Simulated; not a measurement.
# Deformation potentials of Sr2TiSnO6 (Fm-3m) by GW

Wanted: gap changes of Sr2TiSnO6 (Fm-3m) under several strains (per length; ions relaxed at each).

Method: a semilocal functional, HSE06 and G0W0, plane waves, PAW.

## Step 1: The structure

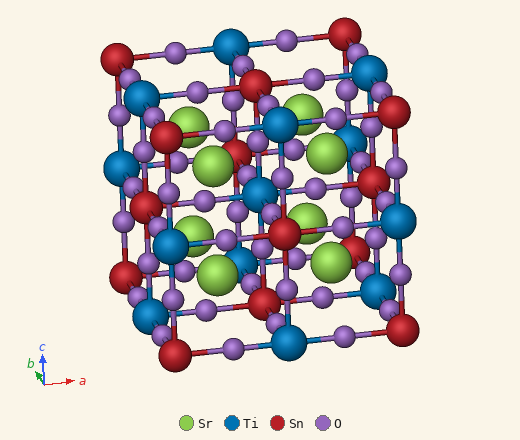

Start, viewed slightly off an axis; strontium green, titanium blue, tin red, oxygen purple. This picture shows the conventional cell, with its axes. Some periodic images of atoms are drawn too.

As a file:

```cif
data_structure
_symmetry_space_group_name_H-M 'Fm-3m'
_symmetry_Int_Tables_number 225
_cell_length_a 8.0585
_cell_length_b 8.0585
_cell_length_c 8.0585
_cell_angle_alpha 90.000
_cell_angle_beta 90.000
_cell_angle_gamma 90.000
_cell_volume 523.32
loop_
_atom_site_label
_atom_site_type_symbol
_atom_site_symmetry_multiplicity
_atom_site_Wyckoff_symbol
_atom_site_fract_x
_atom_site_fract_y
_atom_site_fract_z
_atom_site_occupancy
Sr1 Sr 8 c 0.25000 0.75000 0.75000 1
Ti1 Ti 4 b 0.50000 0.00000 0.00000 1
Sn1 Sn 4 a 0.00000 0.00000 0.00000 1
O1 O 24 e 0.25589 0.00000 0.00000 1
```

The start is the Materials Project's (PBE, PBE+U or r2SCAN) relaxed structure.

## Step 2: Unstrained: relaxing the ions

A relaxation at this level of theory: leftover forces would pass straight into the levels.

This step: DFT, PBE, plane waves, PAW; PAW set soft_1.

Contents of input.yaml:

```yaml
crystal:
  lattice:
    - [0.0, 4.02926758, 4.02926758]
    - [4.02926758, 0.0, 4.02926758]
    - [4.02926758, 4.02926758, 0.0]
  atoms:
    - { symbol: Sr, position: [0.25, 0.25, 0.25] }
    - { symbol: Sr, position: [0.75, 0.75, 0.75] }
    - { symbol: Ti, position: [0.5, 0.5, 0.5] }
    - { symbol: Sn, position: [0.0, 0.0, 0.0] }
    - { symbol: O, position: [0.74410874, 0.25589126, 0.25589126] }
    - { symbol: O, position: [0.25589126, 0.74410874, 0.74410874] }
    - { symbol: O, position: [0.25589126, 0.74410874, 0.25589126] }
    - { symbol: O, position: [0.74410874, 0.25589126, 0.74410874] }
    - { symbol: O, position: [0.25589126, 0.25589126, 0.74410874] }
    - { symbol: O, position: [0.74410874, 0.74410874, 0.25589126] }
kpoints:
  mp_grid: { grid: [4, 4, 4] }
hamiltonian:
  xc: pbe
  pseudopotentials: { kind: paw, paw: { folder: soft_1 } }
scf:
  occupations: { method: fermi_dirac, width: 0.02 }
relax:
  f_tol: 0.01
```

The run is started by

```
$ dft run input.yaml --threads 2 --pin off --max-ram 92160MiB --backend cuda --events-out ev --progress --plain --runs-dir out --devices 1 --max-vram 13GiB
```

Numbers of over 12 decimals in the logs are rounded to 6 here.

The program printed:

```text
GPUs: using 1 of 1 available (devices: 1).
Engine: dft, x86_64-unknown-linux-gnu
Pseudopotentials: kind: paw
Pseudopotential: Sr, paw, valence charge 10, recommended cutoff 420 eV (normal), soft_1/Sr.paw
Pseudopotential: Ti, paw, valence charge 12, recommended cutoff 420 eV (normal), soft_1/Ti.paw
Pseudopotential: Sn, paw, valence charge 14, recommended cutoff 420 eV (normal), soft_1/Sn.paw
Pseudopotential: O, paw, valence charge 6, recommended cutoff 420 eV (normal), soft_1/O.paw
Functional definition: PBE
  parameter kappa = 0.804
  parameter beta = 0.066725
  exchange = pbe_x(kappa = kappa, mu = beta*pi^2/3)
  correlation = pbe_c(beta = beta)
device memory: the entry about to start is reckoned to put 2.0 GiB on a device that reports 26.6 GiB free (of which the cap on the GPU budget leaves the run 13.0 GiB)
GPU FFT provider: cuFFT
GPU libraries: cuBLAS 13.8.2, cuFFT 12.4.0, cuSOLVER 12.3.4
Crystal: 10 atoms, lattice volume = 130.830 Å³
Basis set: ecut = 420 eV, 2637 PW (Γ), exchange–correlation on 80×80×80 points (8 copies of the dense FFT grid, shifted against one another)
Bands: 51, of which v1, the nominal top of the filled ones, is band 41 counted from 1 (40 counted from 0)
Symmetry: 48 space group operations
Space group: Fm-3m (ITA 225), of the structure as read, at distance tolerance 5.1e-5 Å
k-points: 8 of 64
Non-local potential: Sr, projectors of the file, l = 0: 3, l = 1: 2, l = 2: 2
Non-local potential: Ti, projectors of the file, l = 0: 3, l = 1: 2, l = 2: 3, l = 3: 1
Non-local potential: Sn, projectors of the file, l = 0: 2, l = 1: 2, l = 2: 2, l = 3: 1
Non-local potential: O, projectors of the file, l = 0: 2, l = 1: 2, l = 2: 1
PAW form: soft (Blöchl's): semilocal exchange-correlation on the pseudo side does not see the compensation charge
PAW one-centre angular grid: Sr, 110 points (default); XC on 64 Gauss nodes
PAW one-centre angular grid: Ti, 590 points (default); XC on 64 Gauss nodes
PAW one-centre angular grid: Sn, 590 points (default); XC on 64 Gauss nodes
PAW one-centre angular grid: O, 110 points (default); XC on 64 Gauss nodes
Initial density: superposition of atomic densities (chi_scale 0.1, normalization cell, long waves kept (reshape's long-wave potential 0.00 eV rms))
Initial wavefunctions: pseudopotential atomic-orbital guess
GPU buffer pool allocated for 64000 grid points (all kernels)
GPU transforms: local potential and band sums: pruned to the plane-wave sphere, on 40×40×40
Functional: x = pbe(κ = 0.804, μ = 0.219515), c = pbe(β = 0.066725)
SCF iter   1: F=—  HF=-19029.687522 eV  |F-HF|=—  |Δ(HF+E_count)|=         —  Δρ=5.11e-2  dr2=3.94e0  ethr=3.10e-3  ⟨swp⟩=10.1  Hψ=2029  notcnv=0
[...]
SCF 1 converged in 7 iterations: F = -19028.734902 eV  dr2 = 5.12e-7
[...]
relax step   1: F+E_penalty+E_count = -19028.73490221 eV  Δ(F+E_penalty+E_count) = +0.000e0 eV  max|allowed force component| = 3.796e-2 eV/Å  Δτ_max = 0.0000 Å  (7 SCF iters, dr2 threshold 2.50e-6 eV, accepted)
device memory: the entry about to start is reckoned to put 2.0 GiB on a device that reports 26.5 GiB free (of which the cap on the GPU budget leaves the run 13.0 GiB)
GPU FFT provider: cuFFT
GPU libraries: cuBLAS 13.8.2, cuFFT 12.4.0, cuSOLVER 12.3.4
[...]
GPU buffer pool allocated for 64000 grid points (all kernels)
GPU transforms: local potential and band sums: pruned to the plane-wave sphere, on 40×40×40
[...]
SCF 2 converged in 6 iterations: F = -19028.735020 eV  dr2 = 3.70e-11
relax step   2: F+E_penalty+E_count = -19028.73502040 eV  Δ(F+E_penalty+E_count) = -1.182e-4 eV  max|allowed force component| = 3.930e-3 eV/Å  Δτ_max = 0.0009 Å  (6 SCF iters, accepted)
SCF converged after 6 iterations
Free energy (F): -19028.735020 eV
Harris-Foulkes:  -19028.735020 eV  (|F-HF|=2.91e-11)
Internal energy: -19028.735020 eV  (E = F + TS)
E sigma→0 (E₀):  -19028.735020 eV
Fermi energy:    10.856855 eV
--- Per-component energies (eV) ---
  E_band       = -338.577204
  E_kinetic    = 1928.075929
  E_local      = -5097.375265  (includes V_loc(G=0)·N_el)
  E_nonlocal   = 981.819847
  E_hartree    = 1891.323799
  E_xc         = -1026.158711
  E_vxc        = -1090.799981  (∫ρ·V_xc dr)
  E_paw        = -11769.692248  (= ΣΔE_a)
  E_vpaw       = -842.950039  (= ΣTr[D̂ρ^β])
  E_aug_tail   = 0.004899  (compensation charges beyond the density's cutoff)
  E_ewald      = -5936.733270
  E_smearing   = -0.000000  (= −TS)
  E_closure    = 0.000000  (closes the sum)
  Σ components = -19028.735020   (vs F -19028.735020, Δ=0.00e0)
--- Forces (eV/Å), atoms counted from 1 ---
  atom   1  Sr    -0.00000000     0.00000000     0.00000000
  atom   2  Sr    -0.00000000    -0.00000000     0.00000000
  atom   3  Ti     0.00000000    -0.00000000     0.00000000
  atom   4  Sn    -0.00000000     0.00000000     0.00000000
  atom   5  O      0.00393043     0.00000000    -0.00000000
  atom   6  O     -0.00393043    -0.00000000     0.00000000
  atom   7  O     -0.00000000     0.00393043    -0.00000000
  atom   8  O      0.00000000    -0.00393043    -0.00000000
  atom   9  O     -0.00000000    -0.00000000     0.00393043
  atom  10  O      0.00000000    -0.00000000    -0.00393043
  max |Σ_I F_I| component: 7.52e-18 eV/Å
--- Relaxed structure (2 steps of the walk, 2 accepted, 0 SCFs on fresh bases) ---
  F+E_penalty+E_count = -19028.73502040 eV   max|allowed force component| = 3.930e-3 eV/Å
  atoms:
    - { symbol: Sr, position: [0.250000, 0.250000, 0.250000] }
    - { symbol: Sr, position: [0.75, 0.75, 0.75] }
    - { symbol: Ti, position: [0.500000, 0.500000, 0.500000] }
    - { symbol: Sn, position: [0, 0, 0] }
    - { symbol: O, position: [0.743992, 0.256008, 0.256008] }
    - { symbol: O, position: [0.256008, 0.743992, 0.743992] }
    - { symbol: O, position: [0.256008, 0.743992, 0.256008] }
    - { symbol: O, position: [0.743992, 0.256008, 0.743992] }
    - { symbol: O, position: [0.256008, 0.256008, 0.743992] }
    - { symbol: O, position: [0.743992, 0.743992, 0.256008] }
```

Run time: 5 s. Hardware: 1 × NVIDIA H100 80GB HBM3 (shared by 6 runs) with 2 threads of AMD EPYC 7R13 (Zen 3), shared host; peak memory 0.97 GiB; 4.7 s of CPU time.

No atom moved by 0.005 Å in the relaxation.

## Step 3: Unstrained: PBE

Contents of input.yaml:

```yaml
crystal:
  lattice:
    - [0.0, 4.02926758, 4.02926758]
    - [4.02926758, 0.0, 4.02926758]
    - [4.02926758, 4.02926758, 0.0]
  atoms:
    - { symbol: Sr, position: [0.25, 0.25, 0.25] }
    - { symbol: Sr, position: [0.75, 0.75, 0.75] }
    - { symbol: Ti, position: [0.5, 0.5, 0.5] }
    - { symbol: Sn, position: [0.0, 0.0, 0.0] }
    - { symbol: O, position: [0.7439920114, 0.2560079886, 0.2560079886] }
    - { symbol: O, position: [0.2560079886, 0.7439920114, 0.7439920114] }
    - { symbol: O, position: [0.2560079886, 0.7439920114, 0.2560079886] }
    - { symbol: O, position: [0.7439920114, 0.2560079886, 0.7439920114] }
    - { symbol: O, position: [0.2560079886, 0.2560079886, 0.7439920114] }
    - { symbol: O, position: [0.7439920114, 0.7439920114, 0.2560079886] }
kpoints:
  mp_grid: { grid: [6, 6, 6] }
  band_path:
    path:
      - [0.0, 0.0, 0.0]
      - [0.5, 0.0, 0.5]
      - [0.625, 0.25, 0.625]
      - [0.375, 0.375, 0.75]
      - [0.5, 0.5, 0.5]
      - [0.5, 0.25, 0.75]
    npoints: 1
hamiltonian:
  xc: pbe
  pseudopotentials: { kind: paw, paw: { folder: soft_1 } }
scf:
  occupations: { method: fermi_dirac, width: 0.02 }
  n_extra_bands: 7
output:
  eigenvalues: true
  forces: true
  stress: true
  write_density: true
  write_potential: true
  elf: true
  volumetric_format: npy
```

The program printed:

```text
[...]
GPUs: using 1 of 1 available (devices: 1).
[...]
GPU FFT provider: cuFFT
GPU libraries: cuBLAS 13.8.2, cuFFT 12.4.0, cuSOLVER 12.3.4
Crystal: 10 atoms, lattice volume = 130.830 Å³
Basis set: ecut = 420 eV, 2637 PW (Γ), exchange–correlation on 80×80×80 points (8 copies of the dense FFT grid, shifted against one another)
Bands: 48, of which v1, the nominal top of the filled ones, is band 41 counted from 1 (40 counted from 0)
Symmetry: 48 space group operations
[...]
k-points: 16 of 216
[...]
GPU buffer pool allocated for 64000 grid points (all kernels)
[...]
SCF iter   1: F=—  HF=-19029.688660 eV  |F-HF|=—  |Δ(HF+E_count)|=         —  Δρ=5.11e-2  dr2=3.94e0  ethr=3.10e-3  ⟨swp⟩=12.6  Hψ=3842  notcnv=0
[...]
SCF iter   8: F=-19028.735973 eV  HF=-19028.735973 eV  |F-HF|=2.50e-8  |Δ(HF+E_count)|=   4.44e-7  Δρ=6.75e-6  dr2=6.88e-8  ethr=1.22e-10  ⟨swp⟩=22.8  Hψ=8314  notcnv=0
SCF 1 converged in 8 iterations: F = -19028.735973 eV  dr2 = 6.88e-8
[...]
NSCF: frozen V_eff on 6 k-points
SCF converged after 8 iterations
Free energy (F): -19028.735973 eV
[...]
Internal energy: -19028.735973 eV  (E = F + TS)
E sigma→0 (E₀):  -19028.735973 eV
Fermi energy:    10.854615 eV
[...]
--- Forces (eV/Å), atoms counted from 1 ---
  atom   1  Sr    -0.00000000     0.00000000     0.00000000
  atom   2  Sr    -0.00000000     0.00000000     0.00000000
  atom   3  Ti     0.00000000    -0.00000000     0.00000000
  atom   4  Sn     0.00000000     0.00000000     0.00000000
  atom   5  O      0.00394485     0.00000000    -0.00000000
  atom   6  O     -0.00394485    -0.00000000    -0.00000000
  atom   7  O     -0.00000000     0.00394485    -0.00000000
  atom   8  O      0.00000000    -0.00394485     0.00000000
  atom   9  O     -0.00000000     0.00000000     0.00394485
  atom  10  O      0.00000000     0.00000000    -0.00394485
  max |Σ_I F_I| component: 1.42e-17 eV/Å
--- Stress (GPa, compression-positive) ---
       -0.832225      -0.000000       0.000000
       -0.000000      -0.832225       0.000000
        0.000000       0.000000      -0.832225
  P = ⅓ Tr σ = -0.8322 GPa (-8.322 kbar)
--- Band table (eV; the first three rows and the last of 16) ---
  k-point 0: bands = [... 37 lower, 8.6792, 9.3329, 9.3329, 9.3329, 12.4187, 12.4187, 12.4187, 13.4284, ... 3 higher]
  k-point 1: bands = [... 37 lower, 8.7056, 9.1395, 9.1395, 9.2540, 12.4434, 12.4928, 12.4928, 13.8346, ... 3 higher]
  k-point 2: bands = [... 37 lower, 8.6875, 8.8280, 8.8280, 9.0445, 12.4745, 12.5917, 12.5917, 14.5671, ... 3 higher]
  k-point 15: bands = [... 37 lower, 8.0968, 8.2240, 8.4714, 9.0449, 12.5204, 12.8187, 12.8417, 12.9963, ... 3 higher]
```

The job ended after 6 s (1 × NVIDIA H100 80GB HBM3 (shared by 6 runs) with 2 threads; peak memory 0.99 GiB).

In the SCF lines HF is the Harris–Foulkes energy and dr2 the Hartree energy of the density residual, in eV; the loop may stop once dr2 is under the threshold and the program's other checks hold. Hψ counts applications of the Hamiltonian.

Numbers from this step:

```yaml
pressure: -0.8322 GPa
gap: 3.068 eV
valence_top_at: Γ
conduction_bottom_at: X
least_direct_gap: 3.086 eV
```

The gap is indirect, with the least direct gap 0.018 eV higher.

## Step 4: Unstrained: G0W0

G0W0 replaces the xc potential by the self-energy, built once from these orbitals. Only a window of levels is corrected, while the sums run over the empty bands that the input names. This step takes PAW set soft_1 files.

This step: G0W0 on PBE, plane waves, PAW; PAW set soft_1.

input.yaml, the sections that differ from step 3:

```yaml
kpoints:
  mp_grid: { grid: [4, 4, 4] }
scf:
  occupations: { method: fixed }
gw:
  n_empty_bands: 492
  ecut_chi: 140
  qp_bands: [v3, c3]
  qp_kpoints: band_edges
  screening: { model: contour_deformation }
# crystal, hamiltonian: as in step 3
# output: removed
```

The program printed:

```text
GPUs: using 1 of 1 available (devices: 1).
[...]
GPU FFT provider: cuFFT
GPU libraries: cuBLAS 13.8.2, cuFFT 12.4.0, cuSOLVER 12.3.4
Crystal: 10 atoms, lattice volume = 130.830 Å³
Basis set: ecut = 420 eV, 2637 PW (Γ)
Bands: 51, of which v1, the nominal top of the filled ones, is band 41 counted from 1 (40 counted from 0)
Symmetry: 48 space group operations
[...]
k-points: 8 of 64
[...]
GPU buffer pool allocated for 64000 grid points (all kernels)
[...]
SCF iter   1: F=—  HF=-19029.689736 eV  |F-HF|=—  |Δ(HF+E_count)|=         —  Δρ=5.11e-2  dr2=3.95e0  ethr=3.10e-3  ⟨swp⟩=5.1  Hψ=1467  notcnv=0  defer=57
[...]
SCF iter   9: F=-19028.735139 eV  HF=-19028.735139 eV  |F-HF|=3.65e-9  |Δ(HF+E_count)|=   4.06e-7  Δρ=3.45e-6  dr2=1.99e-8  ethr=1.22e-10  ⟨swp⟩=16.8  Hψ=2342  notcnv=0
SCF 1 converged in 9 iterations: F = -19028.735139 eV  dr2 = 1.99e-8
[...]
G₀W₀ screening: q 1/8
[... further progress lines ...]
[...]
SCF converged after 9 iterations
Free energy (F): -19028.735139 eV
[...]
Internal energy: -19028.735139 eV  (E = F + TS)
E sigma→0 (E₀):  -19028.735139 eV
Fermi energy:    9.333399 eV
[...]
--- Band table (eV; the first three rows and the last of 8) ---
  k-point 0: bands = [... 37 lower, 8.6797, 9.3334, 9.3334, 9.3334, 12.4182, 12.4182, 12.4182, 13.4286, ... 6 higher]
  k-point 1: bands = [... 37 lower, 8.7387, 8.9470, 8.9470, 9.1621, 12.4600, 12.5485, 12.5485, 14.2125, ... 6 higher]
  k-point 2: bands = [... 37 lower, 8.7366, 8.8042, 8.8637, 8.8637, 12.4864, 12.6233, 12.6233, 14.8716, ... 6 higher]
  k-point 7: bands = [... 37 lower, 7.9249, 8.1767, 8.7900, 8.7900, 12.6596, 12.6596, 12.9954, 13.0239, ... 6 higher]
--- G₀W₀: contour deformation, 6 samples at zero and on the imaginary axis and 1 off it, 64 q-points, 492 empty bands' worth ---
  eigenvalues of the whole cell's RPA ε∞ on this k-mesh (on a slab, of 1 + 4πα/V) = 4.7961, 4.7961, 4.7961; static W/v taken at q = 0 is 0.208504
  bands read: the sum over 533 bands ends inside a degenerate multiplet in 3 slots, whose members it reads at an even weight; the widest, k=1: bands 533 to 534 (counted from 1) at 1/2 each
  gw.qp_kpoints: band_edges: 8 of 8 stored k-points solved, in 1 pass; an edge of the gap read off the rows below is read off those points alone
    ik  band        ε_KS         Σx   Σc(E_QP)       V_xc       Z   E_QP_lin       E_QP  E_QP is
     0    39      9.3334   -26.1527     4.7419   -20.8464  0.7330     8.7634     8.7690  root
     0    40      9.3334   -26.1527     4.7419   -20.8464  0.7330     8.7634     8.7690  root
     0    41      9.3334   -26.1527     4.7419   -20.8464  0.7330     8.7634     8.7690  root
     0    42     12.4182   -13.4681    -6.7881   -21.5594  0.7253    13.7566    13.7214  root
     0    43     12.4182   -13.4681    -6.7881   -21.5594  0.7253    13.7566    13.7214  root
     0    44     12.4182   -13.4681    -6.7881   -21.5594  0.7253    13.7566    13.7214  root
     1    39      8.9470   -25.4860     4.6885   -20.1934  0.7314     8.3361     8.3430  root
     1    40      8.9470   -25.4860     4.6885   -20.1934  0.7314     8.3361     8.3430  root
[...]
7    41      8.7900   -25.3982     4.7444   -20.0249  0.7295     8.1533     8.1611  root
     7    42     12.6596   -13.9370    -6.9428   -22.2157  0.7162    14.0355    13.9954  root
     7    43     12.6596   -13.9370    -6.9428   -22.2157  0.7162    14.0355    13.9954  root
     7    44     12.9954   -14.7578    -7.0183   -23.1373  0.7048    14.4032    14.3567  root
```

Run time: 18 s. Hardware: 1 × NVIDIA H100 80GB HBM3 (shared by 6 runs) with 2 threads; peak memory 1.7 GiB; 28 s of CPU time.

This step gave:

```
bands summed                                 : 533
RPA ε∞ on this mesh (eigenvalues)            : 4.796, 4.796, 4.796
plane waves in the screening matrix          : 531
q-points in the mesh                         : 64
G0W0 gap on the mesh                         : 4.920 eV
k of the valence top                         : 0, 0, 0
k of the conduction bottom                   : 0, -0.5, -0.5
starting gap on the mesh                     : 3.067 eV
Z at the valence top                         : 0.7330
Z at the conduction bottom                   : 0.7724
least direct G0W0 gap on the computed points : 4.952 eV
```

The gap on the mesh goes from 3.07 eV to 4.92 eV, a correction of +1.85 eV. Between the two edge states, bare exchange in place of the xc potential would open the gap by 11.68 eV, and correlation takes back 9.84 eV.

## Step 5: Unstrained: HSE06

The screened hybrid is the usual rung above semilocal functionals: a quarter of exact exchange, cut off beyond a few ångström.

This step: DFT, HSE06, plane waves, PAW; PAW set soft_1.

input.yaml: that of step 4 with these lines changed.

```diff
@@ -18,4 +18,13 @@
   mp_grid: { grid: [4, 4, 4] }
+  band_path:
+    path:
+      - [0.0, 0.0, 0.0]
+      - [0.5, 0.0, 0.5]
+      - [0.625, 0.25, 0.625]
+      - [0.375, 0.375, 0.75]
+      - [0.5, 0.5, 0.5]
+      - [0.5, 0.25, 0.75]
+    npoints: 1
 hamiltonian:
-  xc: pbe
+  xc: hse06
   pseudopotentials: { kind: paw, paw: { folder: soft_1 } }
@@ -23,7 +32,8 @@
   occupations: { method: fixed }
-gw:
-  n_empty_bands: 492
-  ecut_chi: 140
-  qp_bands: [v3, c3]
-  qp_kpoints: band_edges
-  screening: { model: contour_deformation }
+  n_extra_bands: 7
+output:
+  eigenvalues: true
+  write_density: true
+  write_potential: true
+  elf: true
+  volumetric_format: npy
```

The program printed:

```text
[...]
GPUs: using 1 of 1 available (devices: 1).
[...]
davidson cushion auto → on  (no smearing: the cushion is to keep the highest requested band from converging to the state above it; pin scf.eigensolver.cushion to override)
[...]
GPU FFT provider: cuFFT
GPU libraries: cuBLAS 13.8.2, cuFFT 12.4.0, cuSOLVER 12.3.4
Crystal: 10 atoms, lattice volume = 130.830 Å³
Basis set: ecut = 420 eV, 2637 PW (Γ)
Bands: 48, of which v1, the nominal top of the filled ones, is band 41 counted from 1 (40 counted from 0)
Symmetry: 48 space group operations
[...]
k-points: 8 of 64
[...]
GPU buffer pool allocated for 64000 grid points (all kernels)
[...]
SCF iter   1: F=—  HF=-19029.133682 eV  |F-HF|=—  |Δ(HF+E_count)|=         —  Δρ=4.87e-2  dr2=3.45e0  ethr=1.00e-1  ⟨swp⟩=6.4  Hψ=1169  notcnv=0
[...]
hybrid outer 2: dexx = +3.882e-6 eV, tail = 1.47e-7 eV, Δε = 4.62e-3 eV (about 1.59e-4 eV left of the loop's levels)
[...]
hybrid SCF converged: 2 outer / 12 inner (+6 warm-up), last move |dexx| = 3.88e-6 eV, tail = 1.47e-7 eV
Stability not checked: this state was not tested for a lower state beside it, because the functional holds exact exchange (a hybrid, or Hartree-Fock), whose exchange loop this test does not read (fock_operator; see scf.lower_state_search)
Free energy (F): -19036.590131 eV
Frozen-core exchange: fock
[...]
Internal energy: -19036.590131 eV  (E = F + TS)
E sigma→0 (E₀):  -19036.590131 eV
Fermi energy:    8.231437 eV
[...]
--- Band table (eV; the first three rows and the last of 8) ---
  k-point 0: bands = [... 37 lower, 7.5795, 8.2314, 8.2314, 8.2314, 12.9549, 12.9549, 12.9549, 14.0069, ... 3 higher]
  k-point 1: bands = [... 37 lower, 7.6553, 7.8324, 7.8324, 8.0445, 13.0047, 13.0976, 13.0976, 14.8484, ... 3 higher]
  k-point 2: bands = [... 37 lower, 7.5851, 7.6513, 7.7980, 7.7980, 13.0391, 13.1829, 13.1829, 15.4055, ... 3 higher]
  k-point 7: bands = [... 37 lower, 6.7149, 7.0804, 7.6550, 7.6550, 13.2268, 13.2268, 13.4778, 13.5925, ... 3 higher]
```

Run time: 33 s. Hardware: 1 × NVIDIA H100 80GB HBM3 (shared by 6 runs) with 2 threads; peak memory 1.4 GiB; 48 s of CPU time.

This step gave:

```yaml
gap: 4.615 eV
valence_top_at: Γ
conduction_bottom_at: X
least_direct_gap: 4.688 eV
exact_exchange_fraction: 0.25
```

The gap stands +1.55 eV against PBE.

(Part 1 of 4 ends here.)

[Paths, hosts, dates, memory and timing lines, banners, echoed tables and standing remarks are left out of the program output.]

[Logs are printed without paths, hosts, clocks, repeated set-up lines and the standing remarks that a program may print on its own settings, such as how far it seeks lower states.]

[Runs of the session that timed out or met a known fault of the program may be left out.]

[Cells called generated may have been cut or substituted from an entry of the Crystallography Open Database or the Materials Project.]

[Hosts, paths, dates, database ids (printed as entryN), source tags and the programs' standing remarks are cut or masked in the printed files.]
